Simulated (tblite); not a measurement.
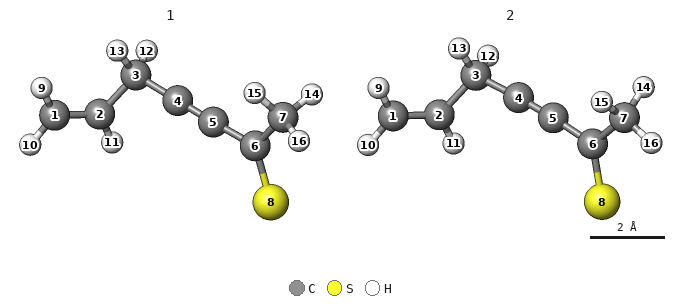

Two geometries of C7H8S, drawn at one scale. One is the start of a relaxation, the other its converged end. Style: ball-and-stick. Shown at a tilt.

Method: GFN2-xTB geometry optimisation, gas phase in tblite 0.8.0. 

Q: Which one is relaxed?

A: Structure 2 is the relaxed one. The energy falls by 24.5 kJ/mol in 77 geometry steps. The largest move after the best rigid fit is that of H16, 0.50 Å. Largest moves by element: H 0.50 Å, S 0.25 Å, C 0.14 Å. Near-neighbour distances that change, for instance: C3–H13 1.131 → 1.094 Å, C5–C6 1.430 → 1.398 Å, C7–H14 1.122 → 1.091 Å, C2–H11 1.105 → 1.081 Å. Bond angles that change, for instance: C6–C7–H15 105.4° → 110.2°, C4–C3–H12 113.0° → 108.3°, C2–C3–H12 114.0° → 109.6°. Groups turn about C6–C7 by about 25°.

The GFN2-xTB geometry optimisation behind this (16 atoms in its input) took 0.78 s on one thread of Arm Neoverse N1, with a peak memory of 0.18 GiB. The host was shared with other jobs.
